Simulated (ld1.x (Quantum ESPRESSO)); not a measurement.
# Be: pseudopotential generation

- system: beryllium (Be, Z = 4), core [He], reference valence 2s2 2p0, valence charge 2.
- method: PAW potential, PBE, non-relativistic, made with ld1.x (Quantum ESPRESSO) 7.5

## The input
```
 &input
   title='Be', zed=4., rel=0, dft='PBE', iswitch=3,
   config='[He] 2s2 2p0 3d-2',
   nld=3, rlderiv=3.30, eminld=-2.0, emaxld=5.0, deld=0.02
 /
 &inputp
   pseudotype=3, lpaw=.true., tm=.true., lloc=-1, rcloc=1.45,
   nlcc=.true., new_core_ps=.true., rcore=0.80,
   which_augfun='PSQ', rmatch_augfun_nc=.true.,
   file_pseudopw='Be.UPF', file_wfcaegen='ae.wfc', file_wfcncgen='nc.wfc', file_beta='beta', file_chi='chi', file_wfcusgen='us.wfc'
 /
6
2S  1  0   2.00   0.00  1.25  1.65  0.0
2S  1  0   0.00   1.50  1.25  1.65  0.0
2P  2  1   0.00   0.00  2.05  2.70  0.0
2P  2  1   0.00   4.00  2.05  2.70  0.0
3D  3  2  -2.00   0.30  2.90  3.05  0.0
3D  3  2  -2.00   0.75  2.90  3.05  0.0
 &test
   configts(1)='2s2 2p0'
 /
```

## Input of the test run
```
 &input
   title='Be', zed=4., rel=0, dft='PBE', iswitch=2,
   config='[He] 2s2 2p0 3d-2'
 /
 &test
   file_pseudo='Be.UPF', nconf=6,
   configts(1)='2s2 2p0',
   configts(2)='2s1 2p0',
   configts(3)='2s1.5 2p0',
   configts(4)='2s1 2p1',
   configts(5)='2s0 2p2',
   configts(6)='2s0 2p1'
 /
```

Launched with:
```bash
ld1.x < Be.in > Be.out
```

## Output
```
     Program LD1 v.7.5
     --------------------------- All-electron run ----------------------------

     Be

     atomic number is  4.00
     dft =PBE   lsd =0 sic =0 latt =0  beta=0.20 tr2=1.0E-14
     Exchange-correlation= PBE
                           (   1   4   3   4   0   0   0)
     mesh =1041 r(mesh) = 100.85720 a.u. xmin = -7.00 dx = 0.01250
     1 Ry =  13.60569312 eV

     n l     nl                  e(Ry)          e(Ha)          e(eV)
     1 0     1S 1( 2.00)        -7.8052        -3.9026      -106.1957
     2 0     2S 1( 2.00)        -0.4122        -0.2061        -5.6089
     2 1     2P 1( 0.00)        -0.1484        -0.0742        -2.0196

     final scf error:  7.0E-15 reached in  26 iterations

     Etot =     -29.260131 Ry,     -14.630066 Ha,    -398.104366 eV

     Ekin =      29.116616 Ry,      14.558308 Ha,     396.151748 eV
     Encl =     -67.276028 Ry,     -33.638014 Ha,    -915.336986 eV
     Eh   =      14.337513 Ry,       7.168757 Ha,     195.071808 eV
     Exc  =      -5.438233 Ry,      -2.719117 Ha,     -73.990936 eV

     normalization and overlap integrals

     s(1S/1S) =  1.000000  <r> =   0.4209  <r2> =    0.2417  r(max) =   0.2661
     s(2S/2S) =  1.000000  <r> =   2.6039  <r2> =    8.1486  r(max) =   2.0415
     s(2P/2P) =  1.000000  <r> =   3.2182  <r2> =   13.2378  r(max) =   2.2846

     ------------------------ End of All-electron run ------------------------

     --------------------- Generating PAW atomic setup --------------------

      Generating local potential from pseudized AE potential:
      Matching radius rcloc =   1.4500

      Local pseudo, rcloc= 1.439 Estimated cut-off energy=    11.13 Ry

      Computing core charge for nlcc:

       r > 0.81 : true rho core
      Core charge pseudized with two Bessel functions
      Integrated core pseudo-charge :   1.14
      Wfc-us  2S rcutus= 1.630  Estimated cut-off energy=    15.87 Ry
      Wfc-us  2S rcutus= 1.630  Estimated cut-off energy=    19.15 Ry
      Wfc-us  2P rcutus= 2.688  Estimated cut-off energy=    10.51 Ry
      Wfc-us  2P rcutus= 2.688  Estimated cut-off energy=    13.28 Ry
      Wfc-us  3D rcutus= 3.046  Estimated cut-off energy=    11.30 Ry
      Wfc-us  3D rcutus= 3.046  Estimated cut-off energy=    11.87 Ry

     Required augmentation: PSQ   radius:    3.050000

     Q pseudized with Bessel functions
     Expected ecutrho=     147.6672 due to l1=  0   l2=  2

     Estimated PAW energy =   -6.542340 Ryd

     The PAW screened D coefficients
     0.26010     0.36483     0.00000     0.00000     0.00000     0.00000
     0.36483     0.50903     0.00000     0.00000     0.00000     0.00000
     0.00000     0.00000    -0.05016     0.01275     0.00000     0.00000
     0.00000     0.00000     0.01275     0.54549     0.00000     0.00000
     0.00000     0.00000     0.00000     0.00000    -0.00174    -0.00251
     0.00000     0.00000     0.00000     0.00000    -0.00251    -0.00238

     The PAW descreened D coefficients (US)
     0.27136     0.35363     0.00000     0.00000     0.00000     0.00000
     0.35363     0.45813     0.00000     0.00000     0.00000     0.00000
     0.00000     0.00000     0.09059     0.31922     0.00000     0.00000
     0.00000     0.00000     0.31922     0.92935     0.00000     0.00000
     0.00000     0.00000     0.00000     0.00000     0.02328     0.02057
     0.00000     0.00000     0.00000     0.00000     0.02057     0.01978

     ------------------- End of pseudopotential generation -------------------

     --------------------------- All-electron run ----------------------------

     Be

     atomic number is  4.00
     dft = SLA  PW   PBX  PBC   lsd =0 sic =0 latt =0  beta=0.20 tr2=1.0E-14
     Exchange-correlation=  SLA  PW   PBX  PBC
                           (   1   4   3   4   0   0   0)
     mesh =1041 r(mesh) = 100.85720 a.u. xmin = -7.00 dx = 0.01250
     1 Ry =  13.60569312 eV

     n l     nl                  e(Ry)          e(Ha)          e(eV)
     1 0     1S 1( 2.00)        -7.8052        -3.9026      -106.1957
     2 0     2S 1( 2.00)        -0.4122        -0.2061        -5.6089
     2 1     2P 1( 0.00)        -0.1484        -0.0742        -2.0196

     final scf error:  7.0E-15 reached in  26 iterations

     Etot =     -29.260131 Ry,     -14.630066 Ha,    -398.104366 eV

     Ekin =      29.116616 Ry,      14.558308 Ha,     396.151748 eV
     Encl =     -67.276028 Ry,     -33.638014 Ha,    -915.336986 eV
     Eh   =      14.337513 Ry,       7.168757 Ha,     195.071808 eV
     Exc  =      -5.438233 Ry,      -2.719117 Ha,     -73.990936 eV

     normalization and overlap integrals

     s(1S/1S) =  1.000000  <r> =   0.4209  <r2> =    0.2417  r(max) =   0.2661
     s(2S/2S) =  1.000000  <r> =   2.6039  <r2> =    8.1486  r(max) =   2.0415
     s(2P/2P) =  1.000000  <r> =   3.2182  <r2> =   13.2378  r(max) =   2.2846

     ------------------------ End of All-electron run ------------------------

     Computing logarithmic derivative in   3.30348
     Computing logarithmic derivative in   3.30348
     Computing the partial wave expansion
     R is outside the sphere for l=    0 j= 0.00
     R is outside the sphere for l=    0 j= 0.00
     R is outside the sphere for l=    1 j= 0.00
     R is outside the sphere for l=    1 j= 0.00
     R is outside the sphere for l=    2 j= 0.00
     R is outside the sphere for l=    2 j= 0.00

     ---------------------- Testing the pseudopotential ----------------------

     Be

     atomic number is  4.00   valence charge is  2.00
     dft = SLA  PW   PBX  PBC   lsd =0 sic =0 latt =0  beta=0.20 tr2=1.0E-14
     mesh =1041 r(mesh) = 100.85720 xmin = -7.00 dx = 0.01250

     n l     nl             e AE (Ry)        e PS (Ry)    De AE-PS (Ry)
     1 0     2S   1( 2.00)       -0.41224       -0.41224        0.00000
     2 1     2P   1( 0.00)       -0.14844       -0.14844        0.00000

     eps = 4.8E-18  iter =  1

     Etot =     -29.260131 Ry,     -14.630066 Ha,    -398.104366 eV
     Etotps =    -6.542340 Ry,      -3.271170 Ha,     -89.013069 eV

     Ekin =       2.256328 Ry,       1.128164 Ha,      30.698909 eV
     Encl =      -4.757383 Ry,      -2.378691 Ha,     -64.727491 eV
     Ehrt =       1.396948 Ry,       0.698474 Ha,      19.006450 eV
     Ecxc =      -5.438233 Ry,      -2.719117 Ha,     -73.990936 eV
     (Ecc =      -1.632405 Ry,      -0.816202 Ha,     -22.209997 eV)

     ---------------------- End of pseudopotential test ----------------------
```

## Output of the test run (extracts)
```
     ---------------------- Testing the pseudopotential ----------------------

     Be

     atomic number is  4.00   valence charge is  2.00
     dft =SLA  PW   PBX  PBC   lsd =0 sic =0 latt =0  beta=0.20 tr2=1.0E-14
     mesh =1041 r(mesh) = 100.85720 xmin = -7.00 dx = 0.01250

     n l     nl             e AE (Ry)        e PS (Ry)    De AE-PS (Ry)
     1 0     2S   1( 2.00)       -0.41224       -0.41224        0.00000
     2 1     2P   1( 0.00)       -0.14844       -0.14844        0.00000

     eps = 1.8E-17  iter =  1

     Etot =     -29.260131 Ry,     -14.630066 Ha,    -398.104365 eV
     Etotps =    -6.542340 Ry,      -3.271170 Ha,     -89.013069 eV

     Ekin =       2.256328 Ry,       1.128164 Ha,      30.698909 eV
     Encl =      -4.757383 Ry,      -2.378691 Ha,     -64.727491 eV
     Ehrt =       1.396948 Ry,       0.698474 Ha,      19.006450 eV
     Ecxc =      -5.438233 Ry,      -2.719117 Ha,     -73.990936 eV
     (Ecc =      -1.632405 Ry,      -0.816202 Ha,     -22.209997 eV)

     ---------------------- End of pseudopotential test ----------------------

     ---------------------- Testing the pseudopotential ----------------------

     Be

     atomic number is  4.00   valence charge is  2.00
     dft =SLA  PW   PBX  PBC   lsd =0 sic =0 latt =0  beta=0.20 tr2=1.0E-14
     mesh =1041 r(mesh) = 100.85720 xmin = -7.00 dx = 0.01250

     n l     nl             e AE (Ry)        e PS (Ry)    De AE-PS (Ry)
     1 0     2S   1( 1.00)       -1.00680       -1.00707        0.00027
     2 1     2P   1( 0.00)       -0.71859       -0.71940        0.00081

     eps = 5.0E-16  iter =  6

     Etot =     -28.558281 Ry,     -14.279141 Ha,    -388.555213 eV
     Etotps =    -5.840404 Ry,      -2.920202 Ha,     -79.462743 eV
     dEtot_ae =       0.701850 Ry
     dEtot_ps =       0.701936 Ry,   Delta E=      -0.000086 Ry

     Ekin =       1.513912 Ry,       0.756956 Ha,      20.597828 eV
     Encl =      -2.765870 Ry,      -1.382935 Ha,     -37.631576 eV
     Ehrt =       0.395331 Ry,       0.197665 Ha,       5.378746 eV
     Ecxc =      -4.983777 Ry,      -2.491889 Ha,     -67.807741 eV
     (Ecc =      -1.632405 Ry,      -0.816202 Ha,     -22.209997 eV)

     ---------------------- End of pseudopotential test ----------------------

     ---------------------- Testing the pseudopotential ----------------------

     Be

     atomic number is  4.00   valence charge is  2.00
     dft =SLA  PW   PBX  PBC   lsd =0 sic =0 latt =0  beta=0.20 tr2=1.0E-14
     mesh =1041 r(mesh) = 100.85720 xmin = -7.00 dx = 0.01250

     n l     nl             e AE (Ry)        e PS (Ry)    De AE-PS (Ry)
     1 0     2S   1( 1.50)       -0.69797       -0.69803        0.00006
     2 1     2P   1( 0.00)       -0.41676       -0.41691        0.00015

     eps = 5.0E-17  iter =  6

     Etot =     -28.983757 Ry,     -14.491878 Ha,    -394.344103 eV
     Etotps =    -6.265954 Ry,      -3.132977 Ha,     -85.252647 eV
     dEtot_ae =       0.276374 Ry
     dEtot_ps =       0.276386 Ry,   Delta E=      -0.000012 Ry

     Ekin =       1.969596 Ry,       0.984798 Ha,      26.797715 eV
     Encl =      -3.855360 Ry,      -1.927680 Ha,     -52.454839 eV
     Ehrt =       0.839749 Ry,       0.419874 Ha,      11.425365 eV
     Ecxc =      -5.219939 Ry,      -2.609969 Ha,     -71.020887 eV
     (Ecc =      -1.632405 Ry,      -0.816202 Ha,     -22.209997 eV)

     ---------------------- End of pseudopotential test ----------------------

     ---------------------- Testing the pseudopotential ----------------------

     Be

     atomic number is  4.00   valence charge is  2.00
     dft =SLA  PW   PBX  PBC   lsd =0 sic =0 latt =0  beta=0.20 tr2=1.0E-14
     mesh =1041 r(mesh) = 100.85720 xmin = -7.00 dx = 0.01250

     n l     nl             e AE (Ry)        e PS (Ry)    De AE-PS (Ry)
     1 0     2S   1( 1.00)       -0.45298       -0.45301        0.00003
     2 1     2P   1( 1.00)       -0.18634       -0.18634       -0.00001

     eps = 2.8E-15  iter = 11

     Etot =     -28.994777 Ry,     -14.497388 Ha,    -394.494036 eV
     Etotps =    -6.276970 Ry,      -3.138485 Ha,     -85.402534 eV
     dEtot_ae =       0.265354 Ry
     dEtot_ps =       0.265369 Ry,   Delta E=      -0.000015 Ry

     Ekin =       1.939487 Ry,       0.969743 Ha,      26.388059 eV
     Encl =      -4.168500 Ry,      -2.084250 Ha,     -56.715334 eV
     Ehrt =       1.297039 Ry,       0.648519 Ha,      17.647109 eV
     Ecxc =      -5.344995 Ry,      -2.672498 Ha,     -72.722368 eV
     (Ecc =      -1.632405 Ry,      -0.816202 Ha,     -22.209997 eV)

     ---------------------- End of pseudopotential test ----------------------

     ---------------------- Testing the pseudopotential ----------------------

     Be

     atomic number is  4.00   valence charge is  2.00
     dft =SLA  PW   PBX  PBC   lsd =0 sic =0 latt =0  beta=0.20 tr2=1.0E-14
     mesh =1041 r(mesh) = 100.85720 xmin = -7.00 dx = 0.01250

     n l     nl             e AE (Ry)        e PS (Ry)    De AE-PS (Ry)
     1 0     2S   1( 0.00)       -0.48367       -0.48393        0.00026
     2 1     2P   1( 2.00)       -0.21601       -0.21602        0.00002

     eps = 6.3E-15  iter = 11

     Etot =     -28.727484 Ry,     -14.363742 Ha,    -390.857333 eV
     Etotps =    -6.009560 Ry,      -3.004780 Ha,     -81.764230 eV
     dEtot_ae =       0.532647 Ry
     dEtot_ps =       0.532780 Ry,   Delta E=      -0.000133 Ry

     Ekin =       1.611522 Ry,       0.805761 Ha,      21.925879 eV
     Encl =      -3.578108 Ry,      -1.789054 Ha,     -48.682635 eV
     Ehrt =       1.222015 Ry,       0.611007 Ha,      16.626359 eV
     Ecxc =      -5.264990 Ry,      -2.632495 Ha,     -71.633834 eV
     (Ecc =      -1.632405 Ry,      -0.816202 Ha,     -22.209997 eV)

     ---------------------- End of pseudopotential test ----------------------

     ---------------------- Testing the pseudopotential ----------------------

     Be

     atomic number is  4.00   valence charge is  2.00
     dft =SLA  PW   PBX  PBC   lsd =0 sic =0 latt =0  beta=0.20 tr2=1.0E-14
     mesh =1041 r(mesh) = 100.85720 xmin = -7.00 dx = 0.01250

     n l     nl             e AE (Ry)        e PS (Ry)    De AE-PS (Ry)
     1 0     2S   1( 0.00)       -1.01028       -1.01007       -0.00021
     2 1     2P   1( 1.00)       -0.72430       -0.72382       -0.00048

     eps = 1.6E-16  iter =  9

     Etot =     -28.271163 Ry,     -14.135582 Ha,    -384.648771 eV
     Etotps =    -5.553504 Ry,      -2.776752 Ha,     -75.559277 eV
     dEtot_ae =       0.988968 Ry
     dEtot_ps =       0.988835 Ry,   Delta E=       0.000132 Ry

     Ekin =       1.164467 Ry,       0.582234 Ha,      15.843387 eV
     Encl =      -2.173000 Ry,      -1.086500 Ha,     -29.565165 eV
     Ehrt =       0.379654 Ry,       0.189827 Ha,       5.165452 eV
     Ecxc =      -4.924626 Ry,      -2.462313 Ha,     -67.002951 eV
     (Ecc =      -1.632405 Ry,      -0.816202 Ha,     -22.209997 eV)

     ---------------------- End of pseudopotential test ----------------------
```

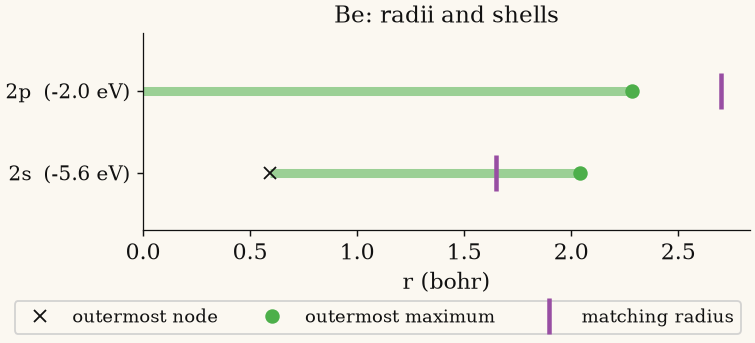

*Outer shells of the all-electron reference atom: each bar runs from the outermost node (or the nucleus) to the outermost maximum of u(r); the tick is the radius chosen for the pseudo-wave. Shells without a tick have no pseudo-wave of their own. Levels, nodes and maxima are from ld1.x, non-relativistic.*

- Radii against the shells: 2s: 1.65 bohr, between node and maximum; 2p: 2.70 bohr, outside the maximum. The d channel couldn't be tested for ghost states or cutoffs, since the overlap operator isn't positive definite there.

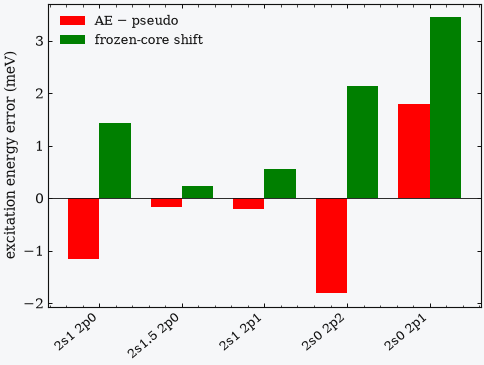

*Errors, all-electron minus pseudo, of the energies of valence configurations relative to the unpolarised reference 2s2 2p0. The frozen-core shift is the all-electron excitation energy with the core held at its reference shape less the relaxed one.*

- Worst configuration: 2s0 2p2 (neutral): the error is -1.8 meV on an all-electron energy of +7.25 eV relative to the reference, or 0.025 %.
- Configurations within 10 meV and within 50 meV: 5 and 5 of 5. The potential isn't sound: its overlap operator has a negative eigenvalue, -2e+03.

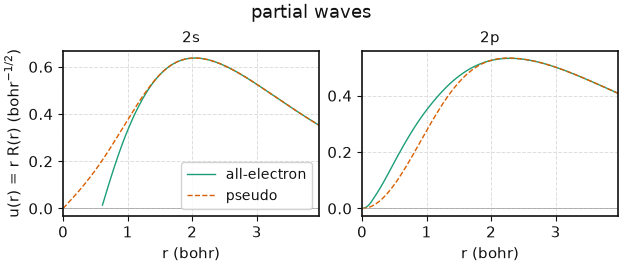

*Pseudo-waves (dashed) against the all-electron radial functions (solid). The innermost oscillations of some all-electron curves aren't drawn. Reference configuration 2s2 2p0.*

- Matching radii: 2s at 1.65 bohr; 2p at 2.70 bohr. The curves merge smoothly, so the plot gives these only roughly.
- Nodes of the pseudo-waves: 2s has no node; 2p has no node.

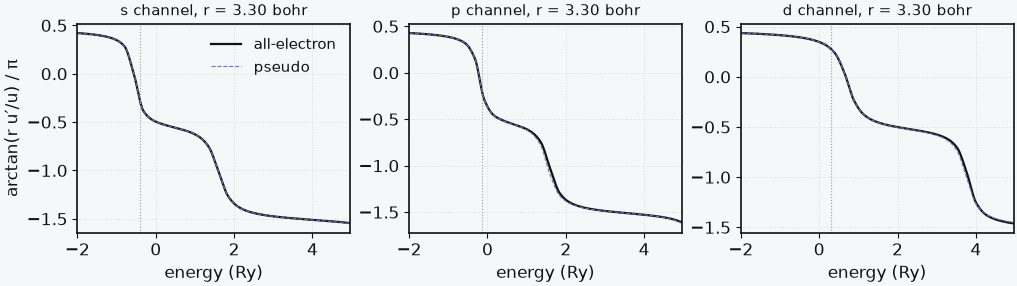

*Unwrapped phase arctan(r u′/u) in units of π against energy, all-electron (solid) and pseudo (dashed); the pseudo phase is matched to the all-electron one at the reference energy. Here u = r R(r). The dotted line marks the reference energy of the channel.*

- Range over which the phases agree within 0.05 rad: s: over the whole range drawn; p: up to about 1.2 Ry; d: up to about 3.3 Ry.
- Poles, where the radial function vanishes at the test radius: s: all-electron at 0.0 and 3.6 Ry, pseudo at 0.0 and 3.6 Ry; p: all-electron at 0.3 and 3.3 Ry, pseudo at 0.3 and 3.3 Ry; d: all-electron at 2.0 Ry, pseudo at 2.0 Ry.
- First channel to depart above its reference energy: the p channel: its phase error passes 0.05 rad 1.3 Ry above its reference energy, against 3.0 Ry for d.

## Results in brief

- outcome: generated, but the overlap operator is not positive, so unusable
- largest excitation error: -1.8 meV (all-electron minus pseudo) for 2s0 2p2, out of 5 test configurations
- lowest eigenvalue of the overlap operator S in a Bessel basis (separate test): -2e+03 (d channel); it is negative, so in a basis up to 400 Ry S is not positive definite
- density cutoff estimated by the generator: 148 Ry
- range over which the phases arctan(r u′/u) at the test radius agree within 0.05 rad (a looser test near the poles than one of phase shifts): s: over the whole range computed; p: up to about 1.2 Ry; d: up to about 3.3 Ry
- hardware: 1 CPU thread, shared host
- wall time: 1.6 s

## Remarks

The d channel couldn't be tested for ghost states or cutoffs, since the overlap operator isn't positive definite there.
